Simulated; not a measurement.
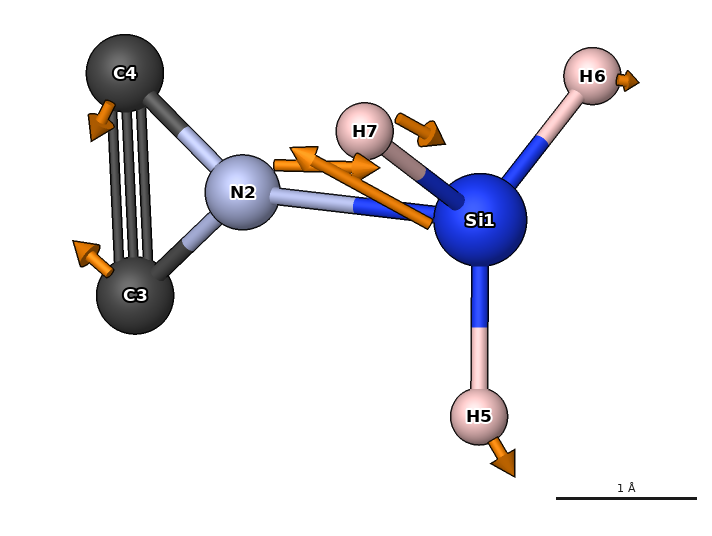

Arrows show the forces on the atoms, 0.2 Å of arrow for 1 eV/Å; forces under a tenth of the largest aren't drawn. Level of theory: PBE0-D4/def2-TZVPP.

Question: On which atom is the force largest, and how large is it?

Answer: On Si1: 5.88 eV/Å.

Question: Along which bond is the force strongest?

Answer: Si1–N2, now 1.993 Å: the forces pull its atoms together, so a first step downhill shortens it.

List the force components in the frame of the picture (x right, y up, z towards the viewer), in eV/Å.

```json
{"atom": "Si1", "Fx": "−5.07", "Fy": "2.78", "Fz": "1.06"}
{"atom": "N2", "Fx": "3.79", "Fy": "−0.10", "Fz": "1.53"}
{"atom": "C3", "Fx": "−1.37", "Fy": "1.20", "Fz": "−0.66"}
{"atom": "C4", "Fx": "−0.70", "Fy": "−1.42", "Fz": "−0.61"}
{"atom": "H5", "Fx": "0.82", "Fy": "−1.39", "Fz": "−0.02"}
{"atom": "H6", "Fx": "0.81", "Fy": "−0.11", "Fz": "−0.24"}
{"atom": "H7", "Fx": "1.72", "Fy": "−0.95", "Fz": "−1.07"}
```

Run time: the PBE0-D4/def2-TZVPP run behind this (7 atoms in its input) took 1.4 s (wall time) on 4 threads (processor not recorded). The program was a development build.
